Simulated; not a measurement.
**Ti3W2N5: further runs on a relaxed guess**

Aim: for this structure of Ti3W2N5, compute bands, density of states and charges and repeat the electronic structure at other levels of theory.

Method: DFT PBE, scalar-relativistic, plane waves, PAW, unless a step names another level.

1 further run of the same task is left out (it didn't finish).

## (1) The structure to begin with

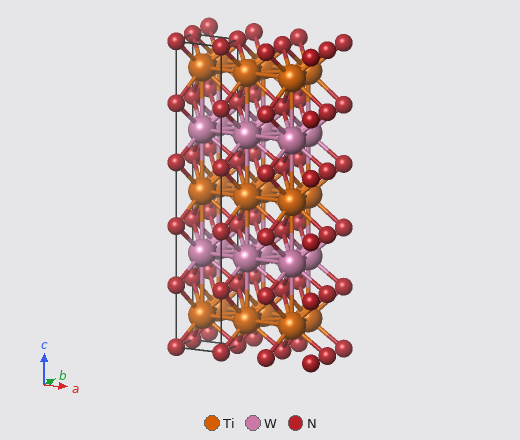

Start, viewed slightly off an axis; titanium orange, tungsten pink, nitrogen red. 3×2×1 cells are drawn. Atoms on the faces are drawn again on the opposite ones.

Coordinates:

```
CELL_PARAMETERS angstrom
2.87409 0.00000 0.00000
-1.43704 2.48903 0.00000
0.00000 0.00000 13.95710
ATOMIC_POSITIONS crystal
Ti 0.33333 0.66667 0.09534
Ti 0.33333 0.66667 0.50000
Ti 0.33333 0.66667 0.90466
W 0.33333 0.66667 0.29863
W 0.33333 0.66667 0.70137
N 0.00000 0.00000 0.00000
N 0.00000 0.00000 0.20261
N 0.00000 0.00000 0.39596
N 0.00000 0.00000 0.60404
N 0.00000 0.00000 0.79739
```

It is the end of an earlier relaxation with the same method, from a generated guess; it is a trial structure. At a tolerance of 0.05 Å it has space group P-6m2 (No. 187); it has 9.98 Å³/atom, an uncorrected energy of -1.07 eV/atom over the elements.

## (2) Electronic structure at the relaxed geometry

File input.yaml:

```yaml
crystal:
  lattice:
    - [2.8740868319, 0.0, 0.0]
    - [-1.437043416, 2.4890322091, 0.0]
    - [0.0, 0.0, 13.9571035915]
  atoms:
    - { symbol: Ti, position: [0.3333333333, 0.6666666667, 0.0953433492] }
    - { symbol: Ti, position: [0.3333333333, 0.6666666667, 0.5] }
    - { symbol: Ti, position: [0.3333333333, 0.6666666667, 0.9046566508] }
    - { symbol: W, position: [0.3333333333, 0.6666666667, 0.298625661] }
    - { symbol: W, position: [0.3333333333, 0.6666666667, 0.701374339] }
    - { symbol: "N", position: [0.0, 0.0, 0.0] }
    - { symbol: "N", position: [0.0, 0.0, 0.2026081693] }
    - { symbol: "N", position: [0.0, 0.0, 0.3959558357] }
    - { symbol: "N", position: [0.0, 0.0, 0.6040441643] }
    - { symbol: "N", position: [0.0, 0.0, 0.7973918307] }
basis:
  ecutwfc: 420
kpoints:
  mp_grid: { grid: [18, 18, 4] }
  band_path:
    path:
      - [[0.0, 0.0, 0.0], [0.5, 0.0, 0.0], [0.33333333, 0.33333333, 0.0], [0.0, 0.0, 0.0], [0.0, 0.0, 0.5], [0.5, 0.0, 0.5], [0.33333333, 0.33333333, 0.5], [0.0, 0.0, 0.5]]
      - [[0.5, 0.0, 0.5], [0.5, 0.0, 0.0]]
      - [[0.33333333, 0.33333333, 0.5], [0.33333333, 0.33333333, 0.0]]
    npoints: 14
hamiltonian:
  xc: pbe
scf:
  occupations: { method: gaussian, width: 0.1 }
  n_extra_bands: 25
output:
  forces: true
  stress: true
  eigenvalues: true
  populations: true
  dos: { projected: true, de: 0.02, nscf_kmesh: { grid: [22, 22, 5] } }
  bader: true
```

Launch:

```
$ dft run input.yaml --threads 1 --pin off --max-ram 2560MiB --backend cpu --events-out ev --progress --plain --runs-dir out
```

The program printed:

```text
Warning: RAYON_NUM_THREADS=1 ignored (pool sized by the plan → 1); use --threads N
scf.n_extra_bands = 25 over 45 filled bands (N_el = 89.0): the run solves 70 bands
Engine: dft, x86_64-unknown-linux-gnu
Pseudopotentials: kind: paw
Pseudopotential: Ti, paw, valence charge 12, recommended cutoff 420 eV (normal), Ti.paw
Pseudopotential: W, paw, valence charge 14, recommended cutoff 420 eV (normal), W.paw
Pseudopotential: N, paw, valence charge 5, recommended cutoff 420 eV (normal), N.paw
Functional definition: PBE
  parameter kappa = 0.804
  parameter beta = 0.06672455060314922
  exchange = pbe_x(kappa = kappa, mu = beta*pi^2/3)
  correlation = pbe_c(beta = beta)
Crystal: 10 atoms, lattice volume = 99.845 Å³
Basis set: ecut = 420 eV, 1943 PW (Γ), exchange–correlation on 40×40×192 points (8 copies of the dense FFT grid, shifted against one another)
Bands: 70, of which v1, the nominal top of the filled ones, is band 45 counted from 1 (44 counted from 0)
Symmetry: 12 space group operations
Space group: P-6m2 (ITA 187), of the structure as read, at distance tolerance 4.6e-5 Å
k-points: 111 of 1296 (time reversal used)
Non-local potential: Ti, projectors of the file, l = 0: 3, l = 1: 2, l = 2: 3, l = 3: 1
Non-local potential: W, projectors of the file, l = 0: 3, l = 1: 2, l = 2: 2, l = 3: 1
Non-local potential: N, projectors of the file, l = 0: 2, l = 1: 2, l = 2: 1
PAW form: soft (Blöchl's): semilocal exchange-correlation on the pseudo side does not see the compensation charge
PAW one-centre angular grid: Ti, 590 points (default); XC on 64 Gauss nodes
PAW one-centre angular grid: W, 590 points (default); XC on 64 Gauss nodes
PAW one-centre angular grid: N, 110 points (default); XC on 64 Gauss nodes
Initial density: superposition of atomic densities (neutral atoms: chi_scale 0, normalization atom), corrected by the library's trained network
Initial wavefunctions: pseudopotential atomic-orbital guess
Functional: x = pbe(κ = 0.804, μ = 0.2195149727645171), c = pbe(β = 0.06672455060314922)
SCF iter   1: F=—  HF=-30199.494566 eV  |F-HF|=—  |Δ(HF+E_count)|=         —  Δρ=1.49e-2  dr2=6.43e-1  ethr=1.77e-3  ⟨swp⟩=5.3  Hψ=31397  notcnv=0  defer=247
preconditioner: auto → Kerker (q_TF=auto, 2.677 Å⁻¹)  [metal: Δε(μ)=0.009 eV  Ē_g=10.985 eV  σ=0.100 eV  W_gap=0.05  n_scr=28 (ndim 8)  ℏωp=26.0 eV  f_vac=0.000  D(μ)=3.48/eV (n_scr^D=10)]
SCF iter   2: F=—  HF=-30199.461877 eV  |F-HF|=—  |Δ(HF+E_count)|=   3.27e-2  Δρ=8.86e-3  dr2=3.51e-1  ethr=7.23e-4  ⟨swp⟩=1.3  Hψ=9046  notcnv=0  defer=539
SCF iter   3: F=—  HF=-30199.429928 eV  |F-HF|=—  |Δ(HF+E_count)|=   3.19e-2  Δρ=1.65e-3  dr2=3.38e-2  ethr=3.94e-4  ⟨swp⟩=2.0  Hψ=6896  notcnv=0  defer=539
SCF iter   4: F=—  HF=-30199.426961 eV  |F-HF|=—  |Δ(HF+E_count)|=   2.97e-3  Δρ=6.57e-4  dr2=2.49e-3  ethr=3.80e-5  ⟨swp⟩=1.4  Hψ=7672  notcnv=0  defer=1334
SCF iter   5: F=—  HF=-30199.426770 eV  |F-HF|=—  |Δ(HF+E_count)|=   1.91e-4  Δρ=1.92e-4  dr2=1.58e-4  ethr=2.79e-6  ⟨swp⟩=1.6  Hψ=7585  notcnv=0  defer=1941
SCF iter   6: F=—  HF=-30199.426754 eV  |F-HF|=—  |Δ(HF+E_count)|=   1.61e-5  Δρ=6.07e-5  dr2=1.46e-5  ethr=1.78e-7  ⟨swp⟩=2.0  Hψ=6806  notcnv=0  defer=1968
SCF iter   7: F=—  HF=-30199.426732 eV  |F-HF|=—  |Δ(HF+E_count)|=   2.18e-5  Δρ=1.59e-5  dr2=4.93e-7  ethr=1.64e-8  ⟨swp⟩=2.0  Hψ=7067  notcnv=0  defer=2012
SCF iter   8: F=-30199.426732 eV  HF=-30199.426732 eV  |F-HF|=2.27e-8  |Δ(HF+E_count)|=   2.70e-8  Δρ=4.04e-6  dr2=3.35e-8  ethr=1.12e-10  ⟨swp⟩=10.0  Hψ=34124  notcnv=0
SCF 1 converged in 8 iterations: F = -30199.426732 eV  dr2 = 3.35e-8
NSCF: frozen V_eff on 129 k-points
NSCF: frozen V_eff on 156 k-points
SCF converged after 8 iterations
Free energy (F): -30199.426732 eV
Harris-Foulkes:  -30199.426732 eV  (|F-HF|=2.27e-8)
Internal energy: -30199.408747 eV  (E = F + TS)
E sigma→0 (E₀):  -30199.417740 eV
Entropy (-TS):   -0.017985 eV (-1.798 meV/atom)
Fermi energy:    18.557251 eV
--- Per-component energies (eV) ---
  E_band       = -403.858112
  E_kinetic    = 2385.157639
  E_local      = -3923.644877  (includes V_loc(G=0)·N_el)
  E_nonlocal   = 245.754498
  E_hartree    = 1490.303720
  E_xc         = -1134.375831
  E_vxc        = -1236.025806  (∫ρ·V_xc dr)
  E_paw        = -20902.181641  (= ΣΔE_a)
  E_vpaw       = -855.706496  (= ΣTr[D̂ρ^β])
  E_aug_tail   = 0.000765  (compensation charges beyond the density's cutoff)
  E_ewald      = -8360.423020
  E_smearing   = -0.017985  (= −TS)
  E_closure    = 0.000000  (closes the sum)
  Σ components = -30199.426732   (vs F -30199.426732, Δ=0.00e0)
--- Forces (eV/Å), atoms counted from 1 ---
  atom   1  Ti     0.00000000    -0.00000000    -0.00092437
  atom   2  Ti     0.00000000    -0.00000000    -0.00000000
  atom   3  Ti     0.00000000    -0.00000000     0.00092437
  atom   4  W      0.00000000    -0.00000000    -0.00877487
  atom   5  W      0.00000000    -0.00000000     0.00877487
  atom   6  N      0.00000000    -0.00000000    -0.00000000
  atom   7  N      0.00000000    -0.00000000     0.00906478
  atom   8  N      0.00000000    -0.00000000     0.00156314
  atom   9  N      0.00000000    -0.00000000    -0.00156314
  atom  10  N     -0.00000000    -0.00000000    -0.00906478
  max |Σ_I F_I| component: 9.25e-16 eV/Å
--- Stress (GPa, compression-positive) ---
       -0.043785       0.000000       0.000000
        0.000000      -0.043785       0.000000
        0.000000       0.000000       0.023682
  P = ⅓ Tr σ = -0.0213 GPa (-0.213 kbar)
--- Band table (eV; the first three rows and the last of 111) ---
  k-point 0: bands = ["-56.9443", "-56.9443", "-38.5118", "-38.3636", "-38.3023", "-21.3693", "-21.3623", "-20.7985", "-20.7985", "-20.7985", "-20.7985", "-15.0174", "-14.9367", "-14.4698", "-14.4104", "-14.4104", "-14.3277", "-14.3277", "-14.2831", "-14.2831", "0.6178", "0.9292", "2.3159", "2.9166", "3.6013", "9.6087", "10.0215", "12.8212", "13.3547", "13.4795", "13.4795", "13.5361", "13.5361", "14.6587", "14.6587", "14.6923", "14.6923", "15.3687", "15.8009", "15.8009", "15.8934", "17.7747", "18.0275", "18.4461", "18.4461", "18.7269", "18.7269", "19.5118", "19.5118", "19.6470", "19.6470", "20.0059", "20.8397", "21.1549", "21.1549", "21.3857", "21.3857", "21.4781", "21.4781", "21.7138", "21.7138", "21.7270", "22.2275", "22.2275", "22.2363", "22.7434", "22.7434", "24.1606", "25.7908", "25.9804"]
  k-point 1: bands = ["-56.9443", "-56.9443", "-38.5118", "-38.3636", "-38.3023", "-21.3694", "-21.3622", "-20.7985", "-20.7985", "-20.7985", "-20.7985", "-15.0181", "-14.9359", "-14.4700", "-14.4104", "-14.4104", "-14.3277", "-14.3277", "-14.2831", "-14.2831", "0.6329", "0.9034", "2.3877", "2.8213", "3.6376", "9.5005", "10.1784", "12.5293", "13.4815", "13.4815", "13.5339", "13.5339", "13.7314", "14.6636", "14.6636", "14.6877", "14.6877", "15.0323", "15.8004", "15.8004", "16.2230", "17.2992", "18.4559", "18.4559", "18.5064", "18.7577", "18.7577", "19.2468", "19.2468", "19.8091", "19.9895", "19.9895", "20.8726", "20.9123", "20.9123", "21.2521", "21.2521", "21.6911", "21.6911", "21.8093", "21.8317", "21.8317", "22.1654", "22.1718", "22.1718", "22.7267", "22.7267", "24.2863", "25.2333", "26.6782"]
  k-point 2: bands = ["-56.9443", "-56.9443", "-38.5118", "-38.3636", "-38.3023", "-21.3695", "-21.3621", "-20.7985", "-20.7985", "-20.7985", "-20.7985", "-15.0188", "-14.9351", "-14.4701", "-14.4104", "-14.4104", "-14.3277", "-14.3277", "-14.2831", "-14.2831", "0.6509", "0.8749", "2.5080", "2.6817", "3.6694", "9.4267", "10.3070", "12.3346", "13.4836", "13.4836", "13.5315", "13.5315", "14.1083", "14.6728", "14.6728", "14.6789", "14.6789", "14.6806", "15.7999", "15.7999", "16.6529", "16.8294", "18.4658", "18.4658", "18.8073", "18.8073", "18.8747", "19.0926", "19.0926", "19.5378", "20.3320", "20.3320", "20.5795", "20.5795", "20.8985", "21.2010", "21.2010", "21.8142", "21.8142", "21.9502", "21.9648", "21.9648", "22.0345", "22.0709", "22.0709", "22.7076", "22.7076", "24.5101", "24.8507", "27.5346"]
  k-point 110: bands = ["-56.8680", "-56.8680", "-38.4003", "-38.2472", "-38.1909", "-21.4694", "-21.4692", "-21.3889", "-21.3888", "-21.1673", "-21.1617", "-14.8725", "-14.8599", "-14.8236", "-14.8195", "-14.7547", "-14.7393", "-14.7356", "-14.6846", "-14.3398", "2.8459", "2.8940", "3.1160", "3.1405", "4.5492", "10.2453", "10.4746", "11.3265", "11.6827", "11.8500", "11.9371", "12.1580", "12.3213", "12.9073", "13.0183", "13.4993", "13.6384", "13.8288", "14.5026", "14.9419", "16.6931", "16.8422", "18.6593", "18.6855", "19.1122", "19.3964", "19.6084", "20.2307", "20.3697", "20.7354", "20.9143", "20.9381", "21.2173", "21.7134", "21.8311", "22.0727", "22.2096", "22.7067", "23.2187", "23.4412", "23.4690", "23.5519", "24.1827", "24.2336", "24.8931", "27.7446", "28.7168", "28.7249", "29.2094", "29.5543"]
--- Löwdin populations: 10 sites ---
  site symbol       q [e]
     0     Ti     11.2655
     1     Ti     11.3089
     2     Ti     11.2655
     3      W     13.0679
     4      W     13.0679
     5      N      5.7094
     6      N      5.7243
     7      N      5.7147
     8      N      5.7147
     9      N      5.7243
  spilling = 0.004909 (of n_electrons = 89.000000)
--- Bader charges: 10 sites ---
  site symbol  charge [e]  shift [e]
     0     Ti      1.4491     0.0004
     1     Ti      1.3427     0.0007
     2     Ti      1.4491     0.0004
     3      W      1.6751     0.0022
     4      W      1.6751     0.0022
     5      N     -1.5872     0.0000
     6      N     -1.5037     0.0015
     7      N     -1.4984     0.0015
     8      N     -1.4984     0.0015
     9      N     -1.5036     0.0015
  estimated error of the sums over rays = 8.2e-4 e
```

Wall time 9.5 min (1 thread of Intel Xeon at 2.50GHz (Skylake/Cascade Lake), shared host); peak memory 0.99 GiB.

Site by site:

```
atom  Löwdin electrons  Bader charge (e)  Bader volume (Å³)
 Ti1             11.27             +1.45                9.2
 Ti2             11.31             +1.34                9.6
 Ti3             11.27             +1.45                9.2
  W4             13.07             +1.68               11.0
  W5             13.07             +1.68               11.0
  N6              5.71             -1.59               10.6
  N7              5.72             -1.50                9.9
  N8              5.71             -1.50                9.8
  N9              5.71             -1.50                9.8
 N10              5.72             -1.50                9.9
```

The Löwdin counts miss 0.44 of the 89 electrons, which the atomic orbitals do not span, so they are no charges.

From bands.tsv, the levels nearest the Fermi level at the path's corners, in eV from the Fermi level:

```tsv
point	band 41	band 42	band 43	band 44	band 45	band 46	band 47	band 48
Γ	-2.66	-0.78	-0.53	-0.11	-0.11	0.17	0.17	0.95
M	-2.84	-2.41	-0.92	-0.48	0.22	2.07	2.22	2.35
K	-1.88	-1.69	0.02	0.30	0.61	0.81	1.04	1.12
Γ	-2.66	-0.78	-0.53	-0.11	-0.11	0.17	0.17	0.95
A	-1.90	-1.73	-0.09	-0.09	0.25	0.25	0.32	0.54
L	-2.87	-2.65	-0.82	-0.52	0.23	2.19	2.25	2.31
H	-1.86	-1.72	0.10	0.13	0.56	0.84	1.05	1.67
A	-1.90	-1.73	-0.09	-0.09	0.25	0.25	0.32	0.54
L	-2.87	-2.65	-0.82	-0.52	0.23	2.19	2.25	2.31
M	-2.84	-2.41	-0.92	-0.48	0.22	2.07	2.22	2.35
H	-1.86	-1.72	0.10	0.13	0.56	0.84	1.05	1.67
K	-1.88	-1.69	0.02	0.30	0.61	0.81	1.04	1.12
```

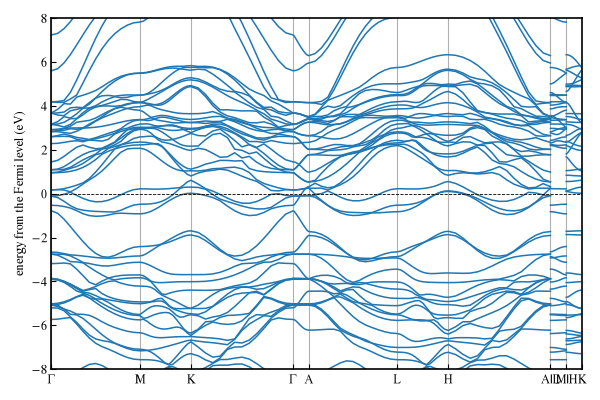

Bands along the path. Deeper bands lie below the window drawn.

States per cell in windows of 1 eV, from dos.tsv and pdos.tsv (zero at the Fermi level):

```csv
from,to,total,Ti 3d,W 5d,N 2p
-8,-7,4.31,0.32,1.18,2.39
-7,-6,4.84,0.46,0.94,2.90
-6,-5,5.79,0.62,1.12,3.69
-5,-4,8.54,1.17,1.18,5.85
-4,-3,4.15,0.83,0.64,2.51
-3,-2,3.96,0.57,1.83,1.40
-2,-1,0.47,0.14,0.21,0.09
-1,0,4.86,3.71,0.43,0.32
0,1,2.44,1.45,0.63,0.23
1,2,5.78,3.07,1.77,0.69
2,3,10.51,5.51,2.93,1.30
3,4,12.45,7.02,2.59,1.78
4,5,6.83,2.78,1.59,1.95
5,6,3.48,0.99,0.85,1.27
```

Below -8 eV lie 52 or so more states.

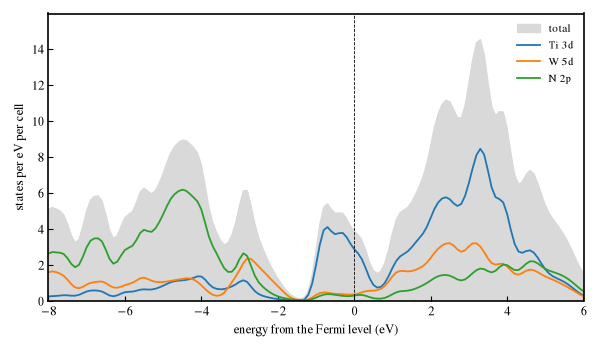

Total and projected density of states, smoothed over about 0.40 eV.

(Continued in part 2 of 2.)
